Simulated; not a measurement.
Run report: C4H8Cl2, saddle-point search

C4H8Cl2, computed with rPW86-PBE/6-31G**, RKS.

The geometry was optimised with rPW86-PBE/6-31G**. Figures and captions count atoms from 1; the log counts them from 0 in places.

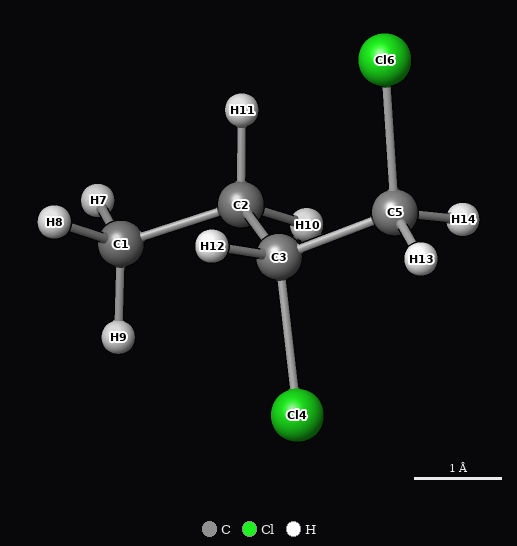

*The starting structure (ball-and-stick view, seen at a tilt; atoms are numbered from 1 in the order of the input).*

Bond lengths as drawn: C–C 1.53 to 1.54 Å, C–Cl 1.83 to 1.86 Å and C–H 1.09 to 1.10 Å.

**Input**
```yaml
crystal:
  periodic: [false, false, false]
  atoms:
    - {symbol: C, position_ang: [-1.959184, 0.109650, 0.345576]}
    - {symbol: C, position_ang: [-0.533755, 0.577732, 0.020542]}
    - {symbol: C, position_ang: [0.493528, -0.552388, -0.075600]}
    - {symbol: Cl, position_ang: [0.103358, -1.662539, -1.510298]}
    - {symbol: C, position_ang: [1.936038, -0.094954, -0.305998]}
    - {symbol: Cl, position_ang: [2.576025, 0.803280, 1.157072]}
    - {symbol: H, position_ang: [-2.635265, 0.971052, 0.436939]}
    - {symbol: H, position_ang: [-1.988612, -0.441500, 1.297918]}
    - {symbol: H, position_ang: [-2.351807, -0.549861, -0.440402]}
    - {symbol: H, position_ang: [-0.518813, 1.149549, -0.921735]}
    - {symbol: H, position_ang: [-0.175378, 1.257690, 0.811043]}
    - {symbol: H, position_ang: [0.443761, -1.208986, 0.803952]}
    - {symbol: H, position_ang: [2.603281, -0.948851, -0.459630]}
    - {symbol: H, position_ang: [2.006842, 0.590126, -1.159399]}
basis:
  gaussian:
    orbitals: 6-31G_st__st_.json
hamiltonian:
  xc: {name: rPW86-PBE}
saddle:
  max_steps: 80
  final_atoms:
    - {symbol: C, position_ang: [-1.959764, 0.108523, 0.342087]}
    - {symbol: C, position_ang: [-0.534146, 0.577226, 0.018787]}
    - {symbol: C, position_ang: [0.493562, -0.552548, -0.076695]}
    - {symbol: Cl, position_ang: [0.105306, -1.662166, -1.512326]}
    - {symbol: C, position_ang: [1.936190, -0.094513, -0.305179]}
    - {symbol: Cl, position_ang: [2.574101, 0.803114, 1.159188]}
    - {symbol: H, position_ang: [-2.351403, -0.550714, -0.444652]}
    - {symbol: H, position_ang: [-2.636192, 0.969686, 0.433151]}
    - {symbol: H, position_ang: [-1.990014, -0.443080, 1.294129]}
    - {symbol: H, position_ang: [-0.518379, 1.149484, -0.923223]}
    - {symbol: H, position_ang: [-0.176880, 1.257030, 0.809898]}
    - {symbol: H, position_ang: [0.442979, -1.209629, 0.802415]}
    - {symbol: H, position_ang: [2.603951, -0.948067, -0.458459]}
    - {symbol: H, position_ang: [2.007820, 0.591105, -1.158079]}
```

Run on 4 threads of Arm Neoverse V2, 24 GiB of memory available, shared host.

Launched with:
```bash
dft run input.yaml --threads 4 --pin off --max-ram 12180MiB --events-out events.jsonl --progress --plain --runs-dir runs
```

**Output**
```
Functional definition: rPW86-PBE
  name "rPW86-PBE"
  exchange = rpw86_x
  correlation = pbe_c
1554 factors; their error is unknown
mean field evaluation 1: about -29344.9256 eV, gradient 6.1e1 eV
mean field evaluation 2: about -29331.5677 eV, gradient 9.2e1 eV
mean field evaluation 4: about -29354.1327 eV, gradient 6.0e0 eV
mean field evaluation 8: about -29354.2150 eV, gradient 8.6e-2 eV
mean field evaluation 16: about -29354.1110 eV, gradient 3.9e-4 eV
mean field -29354.11103323 eV, -1078.7436835401 hartree, gradient 2.7e-5 eV, S^2 0.000000; 0 other end points of the search recorded, 0 dependent functions left out
the calculation of the forces begins
reference -29354.11112896 eV, -1078.7436870582 hartree; 33, 33 occupied and 105, 105 virtual orbitals, 1554 factors
1554 factors; their error is unknown
mean field evaluation 32: about -29354.1110 eV, gradient 1.6e-3 eV
mean field -29354.11103222 eV, -1078.7436835031 hartree, gradient 3.6e-5 eV, S^2 0.000000; 0 other end points of the search recorded, 0 dependent functions left out
[... from here on the field's lines of each further geometry are left out, up to the last ...]
saddle end point (first): F+E_penalty+E_count = -29354.11103323 eV  max|allowed force component| = 5.872e-3 eV/Å  (29 SCF iters)
saddle end point (last): F+E_penalty+E_count = -29354.11103222 eV  max|allowed force component| = 7.055e-3 eV/Å  (29 SCF iters)
saddle step   1: F+E_penalty+E_count = -29353.95385963 eV  max|allowed force component| = 9.558e-1 eV/Å  curvature = -0.3414 eV/Å²  mode residual = 1.55e0 eV/Å² (by the climb's estimate)  Δτ_max = 0.0000 Å  (0 rotations, 1 force calls, 30 SCF iters)  cluster: 3 rotations left out, max|force component along them| = 4.268e-8 eV/Å
saddle step   2: F+E_penalty+E_count = -29353.98975454 eV  max|allowed force component| = 3.915e-1 eV/Å  curvature = -0.2993 eV/Å²  mode residual = 1.27e0 eV/Å² (by the climb's estimate)  Δτ_max = 0.0899 Å  (0 rotations, 1 force calls, 30 SCF iters)  cluster: 3 rotations left out, max|force component along them| = 7.801e-8 eV/Å
saddle step   3: F+E_penalty+E_count = -29353.99277213 eV  max|allowed force component| = 1.543e-1 eV/Å  curvature = -0.2411 eV/Å²  mode residual = 1.18e0 eV/Å² (by the climb's estimate)  Δτ_max = 0.0201 Å  (0 rotations, 1 force calls, 31 SCF iters)  cluster: 3 rotations left out, max|force component along them| = 6.790e-8 eV/Å
saddle step   4: F+E_penalty+E_count = -29353.99098045 eV  max|allowed force component| = 2.857e-1 eV/Å  curvature = -0.0367 eV/Å²  mode residual = 1.34e-1 eV/Å² (by the climb's estimate)  Δτ_max = 0.0579 Å  (0 rotations, 1 force calls, 29 SCF iters)  cluster: 3 rotations left out, max|force component along them| = 5.584e-8 eV/Å
saddle step   5: F+E_penalty+E_count = -29353.99100985 eV  max|allowed force component| = 3.141e-1 eV/Å  curvature = -0.0374 eV/Å²  mode residual = 8.53e-2 eV/Å² (by the climb's estimate)  Δτ_max = 0.0347 Å  (0 rotations, 1 force calls, 31 SCF iters)  cluster: 3 rotations left out, max|force component along them| = 6.889e-8 eV/Å
saddle step   6: F+E_penalty+E_count = -29353.99148921 eV  max|allowed force component| = 2.388e-1 eV/Å  curvature = -0.0449 eV/Å²  mode residual = 4.47e-2 eV/Å² (by the climb's estimate)  Δτ_max = 0.0300 Å  (0 rotations, 1 force calls, 31 SCF iters)  cluster: 3 rotations left out, max|force component along them| = 7.665e-8 eV/Å
saddle step   7: F+E_penalty+E_count = -29353.99238099 eV  max|allowed force component| = 1.486e-1 eV/Å  curvature = -0.0994 eV/Å²  mode residual = 1.39e-1 eV/Å² (by the climb's estimate)  Δτ_max = 0.0450 Å  (0 rotations, 1 force calls, 30 SCF iters)  cluster: 3 rotations left out, max|force component along them| = 7.857e-8 eV/Å
saddle step   8: F+E_penalty+E_count = -29353.99302218 eV  max|allowed force component| = 2.358e-2 eV/Å  curvature = -0.2184 eV/Å² (error put at 0.0003; -0.2186 at half of saddle.amplitude)  mode residual = 1.69e-1 eV/Å²  Δτ_max = 0.0277 Å  (1 rotations, 13 force calls, 295 SCF iters)  cluster: 3 rotations left out, max|force component along them| = 6.829e-8 eV/Å
saddle search: the rotation starts from a random direction (saddle.seed = 0)
saddle search: the force at step 9 is within saddle.f_tol, and the search now checks the order of the point unasked, since it climbed between two end points, along a mode that its own estimate gave (saddle.final_atoms): at most 100 rotations across the mode and 206 force calls, two more next to a line or behind a second negative curvature, two more where it reads a positive, two for each turn that reads one and six more at each negative that it reads, and up to 22 at one that stands (24 where saddle.amplitude is under 0.005 Å), over each length that the point is read over (saddle.order_check: false declines the check)
the calculation of the forces begins
reference -29353.99316155 eV, -1078.7393518357 hartree; 33, 33 occupied and 105, 105 virtual orbitals, 1554 factors
1554 factors; their error is unknown
mean field evaluation 736: about -29354.0959 eV, gradient 2.8e-1 eV
mean field -29353.99306945 eV, -1078.7393484511 hartree, gradient 1.5e-5 eV, S^2 0.000000; 1 other end points of the search recorded, 0 dependent functions left out
the calculation of the forces begins
reference -29353.99316561 eV, -1078.7393519850 hartree; 33, 33 occupied and 105, 105 virtual orbitals, 1554 factors
saddle step   9: F+E_penalty+E_count = -29353.99306945 eV  max|allowed force component| = 1.249e-3 eV/Å  curvature = -0.2083 eV/Å² (error put at 0.0003; -0.2086 at half of saddle.amplitude)  mode residual = 1.85e-1 eV/Å²  Δτ_max = 0.0052 Å  (1 rotations, 76 force calls, 1681 SCF iters)  order check (unasked): positive, curvature across the mode = +0.1471 eV/Å²; +0.0574 less its residual, +0.0574 less it at half of saddle.amplitude; error put at 0.0000 (68 force calls)  cluster: 3 rotations left out, max|force component along them| = 7.107e-8 eV/Å
saddle search: converged on a point 0.118 eV over the first end point and 0.118 eV over the last (a height may lie 1.7e-4 eV lower or 1.7e-4 eV higher, as its energies on support functions err as they are read and their second-order corrections leave open); that the paths down from it lead to those two is not shown, since the search did not follow them: a relaxation from the point displaced along its mode, and one against it, show where they lead (saddle.final_atoms)
Total energy: -29353.99316561 eV, -1078.7393519850 hartree
Atom 0 at    -1.935064     0.101198     0.505345 Å, force    -0.000856    -0.000114    -0.000358 eV/Å
Atom 1 at    -0.487131     0.575119     0.220300 Å, force     0.000229     0.000664     0.000616 eV/Å
Atom 2 at     0.457951    -0.530983    -0.251622 Å, force    -0.000244    -0.000583    -0.001249 eV/Å
Atom 3 at    -0.097678    -1.188780    -1.896169 Å, force     0.000305     0.000308     0.000517 eV/Å
Atom 4 at     1.909368    -0.095142    -0.463703 Å, force     0.000688     0.000309     0.000610 eV/Å
Atom 5 at     2.696829     0.344799     1.131495 Å, force    -0.000267    -0.000317    -0.000299 eV/Å
Atom 6 at    -2.664286     0.645220    -0.108742 Å, force     0.000067    -0.000595     0.000467 eV/Å
Atom 7 at    -2.207587     0.253418     1.558415 Å, force     0.000435     0.000166    -0.000172 eV/Å
Atom 8 at    -2.063109    -0.966866     0.279489 Å, force    -0.000189     0.000409     0.000084 eV/Å
Atom 9 at    -0.474259     1.380997    -0.530094 Å, force    -0.000244    -0.000386    -0.000106 eV/Å
Atom 10 at    -0.035009     0.994798     1.132922 Å, force    -0.000021     0.000085    -0.000123 eV/Å
Atom 11 at     0.420136    -1.399688     0.419726 Å, force    -0.000004     0.000197     0.000033 eV/Å
Atom 12 at     2.509230    -0.905009    -0.890507 Å, force     0.000017    -0.000008    -0.000045 eV/Å
Atom 13 at     1.970628     0.790918    -1.106874 Å, force     0.000082    -0.000135     0.000027 eV/Å
Dipole moment:    -0.129478     0.089383     0.053763 e Å
```

**Trajectory as extended XYZ (Å, eV, eV/Å), 9 frames, from step=1 to step=9**
```
14
Properties=species:S:1:pos:R:3:forces:R:3 step=1 energy=-29353.95386
C    -1.9226    0.0954    0.5042   -0.9558   0.0643   0.2859
C    -0.4942    0.5718    0.2146    0.5466  -0.1274  -0.1491
C     0.4628   -0.5295   -0.2593    0.0690  -0.0327  -0.0152
Cl   -0.0749   -1.1837   -1.9154   -0.0158   0.0058   0.1003
C     1.9167   -0.0927   -0.4637   -0.0845   0.0480  -0.0054
Cl    2.6912    0.3391    1.1394    0.0192   0.0087  -0.0021
H    -2.6680    0.6373   -0.0982    0.1156   0.0797   0.0119
H    -2.2096    0.2514    1.5564    0.1307   0.1416  -0.0270
H    -2.1520   -0.9660    0.3203    0.5106  -0.0423  -0.1918
H    -0.4660    1.3819   -0.5345   -0.1393  -0.0850   0.0035
H    -0.0218    1.0001    1.1155   -0.1220  -0.0725   0.0378
H     0.4441   -1.3973    0.4151   -0.1125  -0.0125  -0.0508
H     2.5158   -0.9031   -0.8906    0.0056   0.0117   0.0048
H     1.9787    0.7953   -1.1037    0.0325   0.0126  -0.0029
14
Properties=species:S:1:pos:R:3:forces:R:3 step=2 energy=-29353.98975
C    -1.9267    0.1055    0.5077   -0.3915  -0.2044   0.0560
C    -0.4906    0.5721    0.2214    0.3127   0.1000  -0.0498
C     0.4581   -0.5323   -0.2584   -0.0358   0.0294   0.0006
Cl   -0.0971   -1.1780   -1.9111    0.0170   0.0194   0.0452
C     1.9108   -0.0929   -0.4637   -0.0192  -0.0215  -0.0135
Cl    2.6949    0.3322    1.1384   -0.0104  -0.0056  -0.0208
H    -2.6628    0.6148   -0.1271    0.0309   0.0396  -0.0440
H    -2.2208    0.2885    1.5495    0.0446   0.0464   0.0407
H    -2.0624   -0.9721    0.3261    0.0820   0.0308  -0.0151
H    -0.4769    1.3828   -0.5266    0.0044  -0.0423   0.0363
H    -0.0320    0.9903    1.1339   -0.0185  -0.0318  -0.0424
H     0.4202   -1.4084    0.4054   -0.0052   0.0412  -0.0208
H     2.5098   -0.9015   -0.8958   -0.0018   0.0232   0.0081
H     1.9756    0.7990   -1.0999   -0.0091  -0.0244   0.0194
14
Properties=species:S:1:pos:R:3:forces:R:3 step=3 energy=-29353.99277
C    -1.9315    0.1024    0.5062   -0.1543  -0.1455   0.0093
C    -0.4877    0.5750    0.2251    0.1169   0.0315  -0.0281
C     0.4561   -0.5295   -0.2542   -0.0031   0.0020  -0.0248
Cl   -0.1023   -1.1769   -1.9023   -0.0016   0.0022  -0.0019
C     1.9080   -0.0946   -0.4653   -0.0136  -0.0036   0.0186
Cl    2.6960    0.3328    1.1326    0.0089   0.0019   0.0082
H    -2.6596    0.6172   -0.1365    0.0379  -0.0290   0.0231
H    -2.2212    0.2873    1.5511    0.0128  -0.0045  -0.0499
H    -2.0471   -0.9787    0.3149    0.0015   0.1405   0.0383
H    -0.4715    1.3841   -0.5216   -0.0082   0.0143   0.0040
H    -0.0318    0.9891    1.1384   -0.0064  -0.0047   0.0073
H     0.4157   -1.4024    0.4109    0.0096  -0.0044   0.0097
H     2.5065   -0.9018   -0.8981    0.0025  -0.0087  -0.0039
H     1.9704    0.7960   -1.1013   -0.0027   0.0080  -0.0100
14
Properties=species:S:1:pos:R:3:forces:R:3 step=4 energy=-29353.99098
C    -1.9323    0.1029    0.5040   -0.2857  -0.1192   0.0877
C    -0.4889    0.5733    0.2176    0.0948   0.0260  -0.0172
C     0.4586   -0.5315   -0.2510    0.0034   0.0097  -0.0143
Cl   -0.0960   -1.1939   -1.8921    0.0001  -0.0097  -0.0261
C     1.9101   -0.0942   -0.4623   -0.0339  -0.0115   0.0124
Cl    2.6956    0.3494    1.1301    0.0130   0.0095   0.0355
H    -2.6678    0.6608   -0.0992    0.1060  -0.0782   0.0945
H    -2.2005    0.2398    1.5668    0.0466  -0.0155  -0.1859
H    -2.0725   -0.9670    0.2646    0.0399   0.1857   0.0261
H    -0.4746    1.3768   -0.5339   -0.0065   0.0201  -0.0279
H    -0.0352    0.9960    1.1269    0.0055   0.0154   0.0341
H     0.4215   -1.3975    0.4217    0.0022  -0.0330   0.0280
H     2.5100   -0.9039   -0.8861    0.0198  -0.0325  -0.0198
H     1.9721    0.7891   -1.1071   -0.0052   0.0333  -0.0271
14
Properties=species:S:1:pos:R:3:forces:R:3 step=5 energy=-29353.99101
C    -1.9324    0.1033    0.5034   -0.3141  -0.1112   0.1026
C    -0.4893    0.5740    0.2132    0.0691   0.0206  -0.0168
C     0.4590   -0.5327   -0.2486    0.0165   0.0133  -0.0045
Cl   -0.0919   -1.2040   -1.8866   -0.0036  -0.0127  -0.0302
C     1.9103   -0.0946   -0.4604   -0.0368  -0.0147   0.0063
Cl    2.6934    0.3578    1.1301    0.0166   0.0113   0.0404
H    -2.6723    0.6848   -0.0744    0.1371  -0.1035   0.1217
H    -2.1872    0.2100    1.5745    0.0556  -0.0210  -0.2330
H    -2.0822   -0.9588    0.2330    0.0423   0.2147   0.0320
H    -0.4766    1.3727   -0.5433   -0.0056   0.0166  -0.0338
H    -0.0365    1.0032    1.1198    0.0056   0.0197   0.0331
H     0.4228   -1.3950    0.4289   -0.0008  -0.0347   0.0274
H     2.5112   -0.9059   -0.8798    0.0224  -0.0322  -0.0188
H     1.9716    0.7852   -1.1099   -0.0042   0.0339  -0.0266
14
Properties=species:S:1:pos:R:3:forces:R:3 step=6 energy=-29353.99149
C    -1.9329    0.1028    0.5034   -0.2388  -0.0909   0.0779
C    -0.4879    0.5737    0.2180    0.0505   0.0128  -0.0141
C     0.4583   -0.5320   -0.2505    0.0139   0.0128  -0.0044
Cl   -0.0955   -1.1966   -1.8908   -0.0035  -0.0073  -0.0228
C     1.9095   -0.0944   -0.4625   -0.0276  -0.0130   0.0045
Cl    2.6946    0.3530    1.1290    0.0145   0.0087   0.0326
H    -2.6679    0.6647   -0.0963    0.1008  -0.0752   0.0910
H    -2.1994    0.2347    1.5668    0.0418  -0.0164  -0.1752
H    -2.0729   -0.9650    0.2580    0.0322   0.1665   0.0248
H    -0.4734    1.3780   -0.5329   -0.0046   0.0161  -0.0270
H    -0.0350    0.9953    1.1283    0.0051   0.0143   0.0291
H     0.4222   -1.3970    0.4239   -0.0013  -0.0308   0.0223
H     2.5097   -0.9049   -0.8849    0.0197  -0.0272  -0.0163
H     1.9705    0.7875   -1.1095   -0.0026   0.0297  -0.0224
14
Properties=species:S:1:pos:R:3:forces:R:3 step=7 energy=-29353.99238
C    -1.9347    0.1020    0.5031   -0.1486  -0.0573   0.0430
C    -0.4860    0.5730    0.2258    0.0265   0.0114  -0.0035
C     0.4580   -0.5306   -0.2526    0.0025   0.0044  -0.0054
Cl   -0.1011   -1.1848   -1.8961   -0.0021  -0.0023  -0.0145
C     1.9091   -0.0942   -0.4663   -0.0152  -0.0052   0.0014
Cl    2.6984    0.3473    1.1260    0.0087   0.0042   0.0188
H    -2.6616    0.6352   -0.1296    0.0785  -0.0625   0.0691
H    -2.2191    0.2717    1.5547    0.0265  -0.0130  -0.1291
H    -2.0602   -0.9741    0.2948    0.0163   0.1226   0.0256
H    -0.4685    1.3863   -0.5159   -0.0023   0.0075  -0.0104
H    -0.0339    0.9823    1.1426    0.0013   0.0054   0.0156
H     0.4220   -1.4002    0.4168   -0.0006  -0.0172   0.0109
H     2.5081   -0.9041   -0.8928    0.0095  -0.0150  -0.0097
H     1.9695    0.7903   -1.1105   -0.0009   0.0170  -0.0118
14
Properties=species:S:1:pos:R:3:forces:R:3 step=8 energy=-29353.99302
C    -1.9344    0.1017    0.5053    0.0038  -0.0236  -0.0036
C    -0.4868    0.5752    0.2201   -0.0095  -0.0012  -0.0018
C     0.4576   -0.5314   -0.2511    0.0140   0.0056   0.0076
Cl   -0.0967   -1.1900   -1.8945   -0.0070  -0.0041  -0.0122
C     1.9090   -0.0951   -0.4630   -0.0075  -0.0049  -0.0076
Cl    2.6964    0.3458    1.1306    0.0063   0.0025   0.0133
H    -2.6639    0.6480   -0.1052   -0.0133   0.0131  -0.0145
H    -2.2066    0.2493    1.5586    0.0034   0.0010   0.0153
H    -2.0631   -0.9654    0.2745   -0.0028   0.0046   0.0026
H    -0.4737    1.3797   -0.5313   -0.0014   0.0101  -0.0068
H    -0.0350    0.9959    1.1320    0.0057   0.0032   0.0072
H     0.4196   -1.3992    0.4209    0.0014  -0.0078   0.0059
H     2.5085   -0.9047   -0.8903    0.0054  -0.0053  -0.0008
H     1.9692    0.7903   -1.1067    0.0016   0.0068  -0.0047
14
Properties=species:S:1:pos:R:3:forces:R:3 step=9 energy=-29353.99307
C    -1.9351    0.1012    0.5053   -0.0009  -0.0001  -0.0004
C    -0.4871    0.5751    0.2203    0.0002   0.0007   0.0006
C     0.4580   -0.5310   -0.2516   -0.0002  -0.0006  -0.0012
Cl   -0.0977   -1.1888   -1.8962    0.0003   0.0003   0.0005
C     1.9094   -0.0951   -0.4637    0.0007   0.0003   0.0006
Cl    2.6968    0.3448    1.1315   -0.0003  -0.0003  -0.0003
H    -2.6643    0.6452   -0.1087    0.0001  -0.0006   0.0005
H    -2.2076    0.2534    1.5584    0.0004   0.0002  -0.0002
H    -2.0631   -0.9669    0.2795   -0.0002   0.0004   0.0001
H    -0.4743    1.3810   -0.5301   -0.0002  -0.0004  -0.0001
H    -0.0350    0.9948    1.1329    0.0000   0.0001  -0.0001
H     0.4201   -1.3997    0.4197    0.0000   0.0002   0.0000
H     2.5092   -0.9050   -0.8905    0.0000   0.0000   0.0000
H     1.9706    0.7909   -1.1069    0.0001  -0.0001   0.0000
```

**Key numbers**

```tsv
quantity	value
outcome	converged
total energy	−1078.739352 hartree
basis functions	138
largest force	0.001 eV/Å
dipole moment	0.80 D
wall time	4.2 min (CPU time 16 min)
peak memory	0.25 GiB
```
